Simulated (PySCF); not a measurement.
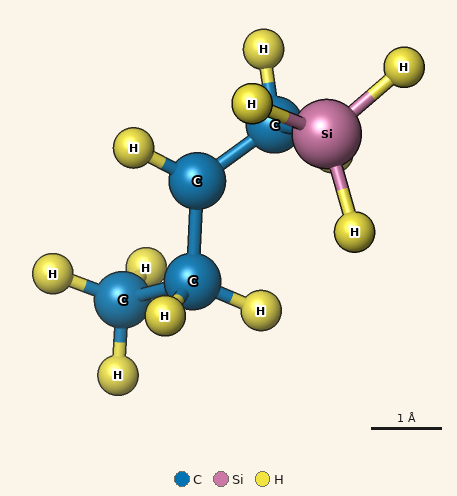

**Figure 1.** The structure (ball-and-stick view, seen at a tilt). Bond lengths as drawn: C–C 1.39 to 1.56 Å, C–H 1.10 to 1.11 Å, C–Si 2.07 Å and H–Si 1.48 Å.

# NMR shielding calculation of C4H11Si (charge +1)

System: C4H11Si, charge +1.
Method: GIAO PBE0/cc-pVDZ NMR shielding, non-relativistic, gas phase (PySCF 2.14.0).

The geometry comes from this level: B3LYP-D3(BJ)/def2-SVP. Figures and captions count atoms from 1; the log counts them from 0 in places.

Input:
```
{"job": {"kind": "nmr", "xc": "PBE0", "basis": "cc-pVDZ", "pop": false}, "charge": 1, "multiplicity": 1}
C     -1.141186    -0.358732     0.028015
C      0.106264     0.284973     0.459632
C     -2.341433     0.506033     0.514785
C      1.080247     0.823406    -0.372907
Si     2.260387    -0.873503    -0.511781
H      0.281064     0.332683     1.545229
H     -1.219906    -1.348076     0.514936
H     -1.172978    -0.490499    -1.063563
H     -2.323197     1.504541     0.056374
H     -2.347092     0.614312     1.609115
H     -3.269184    -0.000056     0.213344
H      1.804473     1.523809     0.065366
H      0.827178     0.986773    -1.430268
H      2.613410    -1.271618     0.867532
H      3.373511    -0.285328    -1.289376
H      1.438318    -1.864770    -1.236676
```

The first line tells a small driver script what to run in PySCF; the rest is the geometry in Å.

Run as:
```bash
OMP_NUM_THREADS=1 python <driver script> task.json out
```

Output:
```
coarse grid: 12792 points
cycle   1  E = -447.8805483327  dE =  3.993e-01  |g| = 3.059e-01  |ddm| = 6.736e+00
cycle   2  E = -447.8768425385  dE =  3.706e-03  |g| = 3.411e-01  |ddm| = 1.408e+00
cycle   3  E = -447.9082436721  dE = -3.140e-02  |g| = 4.676e-02  |ddm| = 6.467e-01
cycle   4  E = -447.9087625265  dE = -5.189e-04  |g| = 1.585e-02  |ddm| = 1.188e-01
cycle   5  E = -447.9088348353  dE = -7.231e-05  |g| = 5.900e-03  |ddm| = 4.433e-02
cycle   6  E = -447.9088443262  dE = -9.491e-06  |g| = 1.280e-03  |ddm| = 1.045e-02
final grid: 115856 points
cycle   7  E = -447.9194694592  dE = -1.860e-05  |g| = 7.248e-03  |ddm| = 5.401e-02
cycle   8  E = -447.9194631081  dE =  6.351e-06  |g| = 8.682e-03  |ddm| = 2.788e-02
cycle   9  E = -447.9194839204  dE = -2.081e-05  |g| = 9.403e-04  |ddm| = 1.541e-02
cycle  10  E = -447.9194841677  dE = -2.473e-07  |g| = 1.754e-04  |ddm| = 1.876e-03
cycle  11  E = -447.9194841754  dE = -7.694e-09  |g| = 4.096e-05  |ddm| = 3.313e-04
cycle  12  E = -447.9194841758  dE = -4.655e-10  |g| = 1.020e-05  |ddm| = 1.109e-04
```

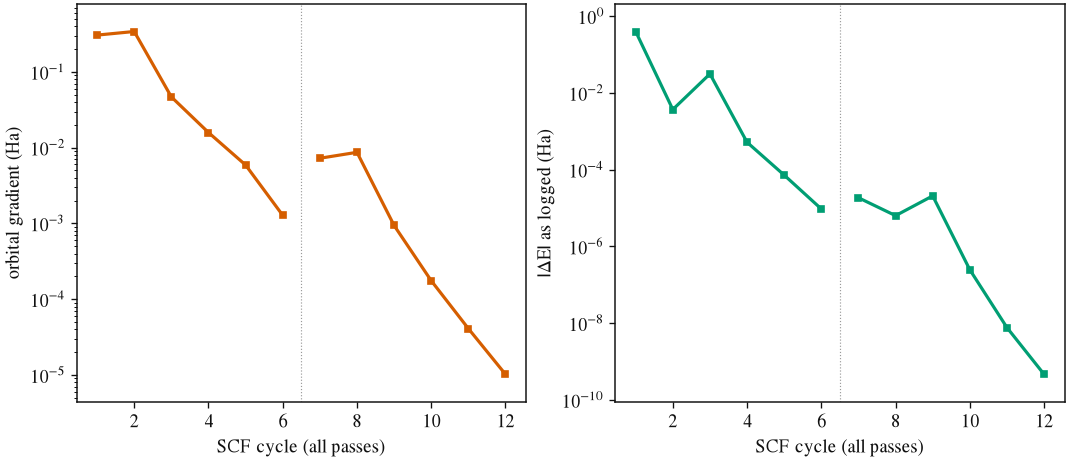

**Figure 2.** Convergence of the self-consistent field: orbital gradient and size of the energy change against the SCF cycle. The dotted line marks the change from a coarse to the final integration grid. The first 6 cycles use a coarse grid, the final grid takes over at cycle 7, and the field converges after 12 cycles in all.

```
converged SCF energy = -447.9194841758

GIAO shielding tensors (ppm)
atom      isotropic    diamagn.    paramagn.     s11        s22        s33       span
  0 C      151.444     251.353     -99.909    121.693    165.135    167.504     45.812
  1 C      -48.821     256.991    -305.812   -220.163    -92.196    165.895    386.059
  2 C      181.047     243.887     -62.840    167.485    178.290    197.366     29.880
  3 C      120.178     255.678    -135.499     56.449    132.872    171.214    114.765
  4 Si     441.197     880.267    -439.070    385.762    450.045    487.785    102.023
  5 H       20.953      32.968     -12.015     13.737     22.925     26.198     12.461
  6 H       27.981      30.895      -2.914     24.284     26.948     32.710      8.426
  7 H       28.194      33.172      -4.978     24.494     28.714     31.375      6.881
  8 H       30.025      28.709       1.316     25.473     28.380     36.221     10.749
  9 H       29.652      28.116       1.536     25.474     27.601     35.880     10.406
 10 H       28.897      26.078       2.819     25.020     26.286     35.387     10.367
 11 H       26.172      29.295      -3.123     22.888     25.195     30.431      7.543
 12 H       25.984      31.911      -5.926     22.916     25.920     29.117      6.201
 13 H       26.634      28.215      -1.581     23.298     25.046     31.558      8.260
 14 H       25.952      26.522      -0.570     22.931     24.005     30.920      7.989
 15 H       26.980      29.227      -2.247     23.131     26.138     31.672      8.542
```

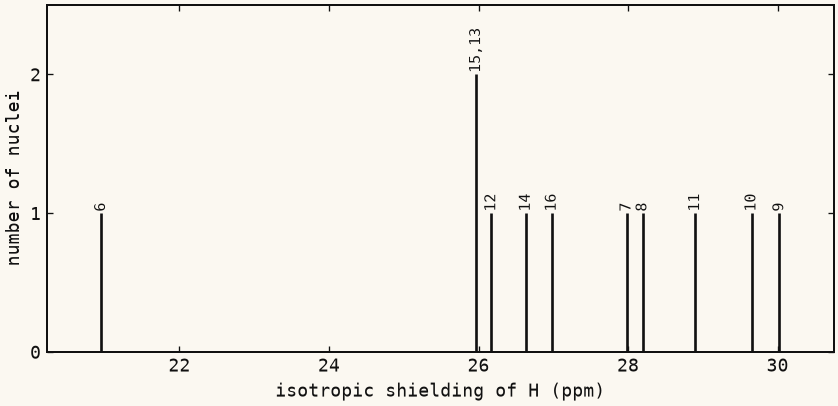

**Figure 3.** Isotropic shieldings of the hydrogen nuclei in this fixed geometry, labelled by atom number; shielding grows to the right, so chemical shift grows to the left. The least shielded is H6 (21.0 ppm), the most shielded H9 (30.0 ppm).

Summary:

- outcome: converged
- total energy: −447.919484 hartree
- HOMO: −14.31 eV
- LUMO: −7.69 eV
- isotropic shielding, C: −48.8 to 181.0 ppm
- isotropic shielding, Si: 441.2 ppm
- isotropic shielding, H: 21.0 to 30.0 ppm
- hardware: 1 CPU thread, shared host
- wall time: 8.5 s
- peak memory: 0.64 GiB

Hardware: one thread of Arm Neoverse V2. The machine was shared with other jobs.
